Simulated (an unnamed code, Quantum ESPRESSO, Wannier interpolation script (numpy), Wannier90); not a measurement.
# free-standing square Ti monolayer, spacing 3.069 A: anomalous Hall and Nernst conductivities from Wannier functions, part 2 of 3

Wanted: a Wannier model of free-standing square Ti monolayer, spacing 3.069 A with spin–orbit coupling, checked against the run, and its Hall response.

Quantum ESPRESSO and Wannier90; PBEsol, plane waves, spinors with spin–orbit coupling; Wannier interpolation.

So far. Step 2 (SCF on spinors): The run ends ferromagnetic, in the typed pattern.

## 7. Check of the interpolation

Level of this step: PBEsol plane-wave DFT on spinors with spin-orbit coupling, PseudoDojo norm-conserving fully relativistic potentials; Wannier interpolation (Wannier90).

Before any sum the model is held against the path.

w.win

```
(the same file with)
geninterp = true
```

Run with:

```console
$ OMP_NUM_THREADS=1 postw90.x w > geninterp.out
```

What it wrote:

```text
[excerpt: banners, tables of k-points and intermediate centres left out]
                                    SYSTEM
                                    ------
                              Lattice Vectors (Ang)
                    a_1     3.069000   0.000000   0.000000
                    a_2     0.000000   3.069000   0.000000
                    a_3     0.000000   0.000000  14.000000
                   Unit Cell Volume:     131.86265  (Ang^3)
                        Reciprocal-Space Vectors (Ang^-1)
                    b_1     2.047307   0.000000   0.000000
                    b_2     0.000000   2.047307   0.000000
                    b_3     0.000000   0.000000   0.448799
 *----------------------------------------------------------------------------*
 |   Site       Fractional Coordinate          Cartesian Coordinate (Ang)     |
 +----------------------------------------------------------------------------+
 | ti   1   0.00000   0.00000   0.50000   |    0.00000   0.00000   7.00000    |
 *----------------------------------------------------------------------------*
 *-------------------------------- POSTW90 -----------------------------------*
 |  Number of Wannier Functions               :                18             |
 |  Number of electrons per state             :                 1             |
 |  Scissor shift applied to conduction bands :             0.000             |
 |  Number of valence bands                   :       not defined             |
 |  Fermi energy (eV)                         :             0.000             |
 |  Output verbosity (1=low, 5=high)          :                 1             |
 |  Timing Level (1=low, 5=high)              :                 1             |
 |  Optimisation (0=memory, 3=speed)          :                 3             |
[... cut ...]
 *----------------------------------------------------------------------------*
 *----------------------------------------------------------------------------*
 *------------------------Generic Band Interpolation--------------------------*
 |  Compute Properties at given k-points      :                 T             |
 |  Calculate band gradients                  :                 F             |
 |  Write data into a single file             :                 T             |
 *----------------------------------------------------------------------------*
 *---------------------------------- K-MESH ----------------------------------*
 +----------------------------------------------------------------------------+
 |                    Distance to Nearest-Neighbour Shells                    |
 |                    ------------------------------------                    |
 |          Shell             Distance (Ang^-1)          Multiplicity         |
 |          -----             -----------------          ------------         |
 +----------------------------------------------------------------------------+
 | The b-vectors are chosen automatically                                     |
 | The following shells are used:                       1,  2                 |
 +----------------------------------------------------------------------------+
 |                        Shell   # Nearest-Neighbours                        |
 |                        -----   --------------------                        |
 |                          1               4                                 |
 |                          2               2                                 |
 +----------------------------------------------------------------------------+
 | Completeness relation is fully satisfied [Eq. (B1), PRB 56, 12847 (1997)]  |
 +----------------------------------------------------------------------------+
 |                  b_k Vectors (Ang^-1) and Weights (Ang^2)                  |
 |                  ----------------------------------------                  |
 |            No.         b_k(x)      b_k(y)      b_k(z)        w_b           |
 |            ---        --------------------------------     --------        |
 +----------------------------------------------------------------------------+
 |                           b_k Directions (Ang^-1)                          |
 |                           -----------------------                          |
 |            No.           x           y           z                         |
 |            ---        --------------------------------                     |
 +----------------------------------------------------------------------------+
 Reading restart information from file w.chk :
 written on   at 22:10:39 ... done
 *---------------------------------------------------------------------------*
 |                      Generic Band Interpolation routines                  |
 *---------------------------------------------------------------------------*
 |                                All done.                                  |
 *---------------------------------------------------------------------------*
 All done: postw90 exiting
```

Wannier model against the run's bands. Electronic bands along the path, in eV, zero at the Fermi level; # counts the bands kept:

| point | #1 | #2 | #3 | #4 | #5 | #6 | #7 | #8 |
| --- | --- | --- | --- | --- | --- | --- | --- | --- |
| Γ | -3.92 | -2.82 | -1.31 | -0.52 | 0.05 | 0.47 | 0.80 | 0.83 |
| X | -1.50 | -1.01 | 0.05 | 0.19 | 0.32 | 0.65 | 0.90 | 0.96 |
| M | -1.36 | -0.52 | -0.47 | -0.46 | 0.65 | 1.29 | 1.30 | 2.07 |
| Γ | -3.92 | -2.82 | -1.31 | -0.52 | 0.05 | 0.47 | 0.80 | 0.83 |

The same for DFT:

| point | #1 | #2 | #3 | #4 | #5 | #6 | #7 | #8 |
| --- | --- | --- | --- | --- | --- | --- | --- | --- |
| Γ | -3.92 | -2.82 | -1.31 | -0.52 | 0.05 | 0.47 | 0.80 | 0.83 |
| X | -1.49 | -1.04 | 0.07 | 0.19 | 0.30 | 0.60 | 0.90 | 0.96 |
| M | -1.40 | -0.54 | -0.46 | -0.45 | 0.66 | 1.29 | 1.30 | 2.08 |
| Γ | -3.92 | -2.82 | -1.31 | -0.52 | 0.05 | 0.47 | 0.80 | 0.83 |

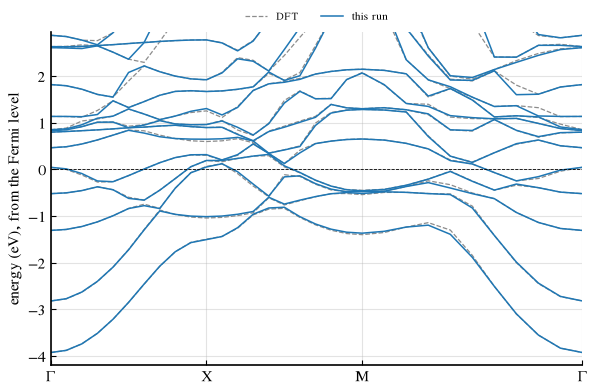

Electronic bands along the path; dashed: DFT.

Numbers from this step:

```yaml
miss_along_the_path_near_the_fermi_energy_r_m_s: 0.0216 eV
miss_along_the_path_near_the_fermi_energy_largest: 0.1763 eV
```

## 8. Hall conductivity by postw90

postw90 sums the same curvature point by point at zero temperature, here on a coarse mesh as a check of size and sign.

w.win

```
(the same file with)
berry = true
berry_task = ahc
berry_kmesh = 50 50 1
berry_curv_adpt_kmesh = 3
berry_curv_adpt_kmesh_thresh = 200
fermi_energy_min = -2.4860
fermi_energy_max = -0.4860
fermi_energy_step = 0.1
```

Run with:

```console
$ OMP_NUM_THREADS=1 mpirun -n 2 postw90.x w > ahc.out
```

What it wrote:

```text
[excerpt: banners, tables of k-points and intermediate centres left out]
                                    SYSTEM
                                    ------
                              Lattice Vectors (Ang)
                    a_1     3.069000   0.000000   0.000000
                    a_2     0.000000   3.069000   0.000000
                    a_3     0.000000   0.000000  14.000000
                   Unit Cell Volume:     131.86265  (Ang^3)
                        Reciprocal-Space Vectors (Ang^-1)
                    b_1     2.047307   0.000000   0.000000
                    b_2     0.000000   2.047307   0.000000
                    b_3     0.000000   0.000000   0.448799
 *----------------------------------------------------------------------------*
 |   Site       Fractional Coordinate          Cartesian Coordinate (Ang)     |
 +----------------------------------------------------------------------------+
 | ti   1   0.00000   0.00000   0.50000   |    0.00000   0.00000   7.00000    |
 *----------------------------------------------------------------------------*
 *-------------------------------- POSTW90 -----------------------------------*
 |  Number of Wannier Functions               :                18             |
 |  Number of electrons per state             :                 1             |
 |  Scissor shift applied to conduction bands :             0.000             |
 |  Number of valence bands                   :       not defined             |
 |  Fermi energy     :      21 steps from   -2.486 to   -0.486 eV             |
 |  Output verbosity (1=low, 5=high)          :                 1             |
 |  Timing Level (1=low, 5=high)              :                 1             |
 |  Optimisation (0=memory, 3=speed)          :                 3             |
[... cut ...]
 ==========    -0.0000     0.0000    12.7517
 Fermi energy (ev):   -1.4860
  Points triggering refinement:    0( 0.00%)
 AHC (S/cm)       x          y          z
 ==========    -0.0000     0.0000    10.2770
 Fermi energy (ev):   -1.3860
  Points triggering refinement:    0( 0.00%)
 AHC (S/cm)       x          y          z
 ==========     0.0000     0.0000     9.1524
 Fermi energy (ev):   -1.2860
  Points triggering refinement:    0( 0.00%)
 AHC (S/cm)       x          y          z
 ==========     0.0000     0.0000     3.2962
 Fermi energy (ev):   -1.1860
  Points triggering refinement:    0( 0.00%)
 AHC (S/cm)       x          y          z
 ==========     0.0000     0.0000     0.5835
 Fermi energy (ev):   -1.0860
  Points triggering refinement:    0( 0.00%)
 AHC (S/cm)       x          y          z
 ==========     0.0000     0.0000   -16.1495
 Fermi energy (ev):   -0.9860
  Points triggering refinement:    8( 0.32%)
 AHC (S/cm)       x          y          z
 ==========     0.0000     0.0000   -44.7006
 Fermi energy (ev):   -0.8860
  Points triggering refinement:    0( 0.00%)
 AHC (S/cm)       x          y          z
 ==========     0.0000     0.0000   -30.1184
 Fermi energy (ev):   -0.7860
  Points triggering refinement:    0( 0.00%)
 AHC (S/cm)       x          y          z
 ==========     0.0000     0.0000    21.2325
 Fermi energy (ev):   -0.6860
  Points triggering refinement:    0( 0.00%)
 AHC (S/cm)       x          y          z
 ==========     0.0000     0.0000   -24.6152
 Fermi energy (ev):   -0.5860
  Points triggering refinement:    0( 0.00%)
 AHC (S/cm)       x          y          z
 ==========    -0.0000     0.0000    47.2284
 Fermi energy (ev):   -0.4860
  Points triggering refinement:    0( 0.00%)
 AHC (S/cm)       x          y          z
 ==========     0.0000     0.0000   -27.8800
 All done: postw90 exiting
```

T = 0 K, mesh [50, 50, 1]. Anomalous Hall conductivity, xy against shift of the Fermi energy, zero at the Fermi energy typed for the model:

| shift of the Fermi energy (eV) | anomalous Hall conductivity, xy (e²/h) |
| --- | --- |
| -1.000 | 0.02 |
| -0.900 | 0.027 |
| -0.800 | 0.04 |
| -0.700 | 0.075 |
| -0.600 | 0.167 |
| -0.500 | 0.162 |
| -0.400 | 0.237 |
| -0.300 | 0.103 |
| -0.200 | 0.062 |
| -0.100 | 0.046 |
| 0.000 | 0.037 |
| 0.100 | 0.033 |
| 0.200 | 0.012 |
| 0.300 | 0.002 |
| 0.400 | -0.058 |
| 0.500 | -0.162 |
| 0.600 | -0.109 |
| 0.700 | 0.077 |
| 0.800 | -0.089 |
| 0.900 | 0.171 |
| 1.000 | -0.101 |

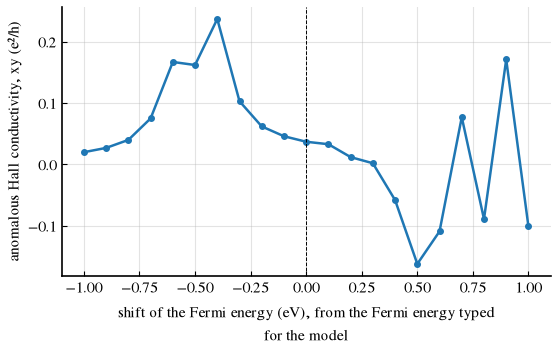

Anomalous Hall conductivity, xy, plotted against shift of the Fermi energy.

The scan is centred on the Fermi energy typed for the model. At zero temperature and on this coarse mesh it is a rough check: at zero shift it gives 0.037 against 0.039 from the script's dense sum, whose Fermi energy is moved by -22 meV.

[end of part 2 of 3]

[Logs and program files are shortened in this print: banners, set-up blocks, solver, clock and traceback lines can be left out without a mark of their own.]

[Logs are printed without paths, hosts, clocks, repeated set-up lines and the standing remarks that a program may print on its own settings, such as how far it seeks lower states.]

[Hosts, paths, dates, database ids (printed as entryN), source tags and the programs' standing remarks are cut or masked in the printed files.]

[Where a cell is said to come from a database of computed structures, the database is the Materials Project.]

[Lattice constants of own cells that a recipe calls measured were typed without a cited source.]

[This study's Quantum ESPRESSO runs used version 7.5.]
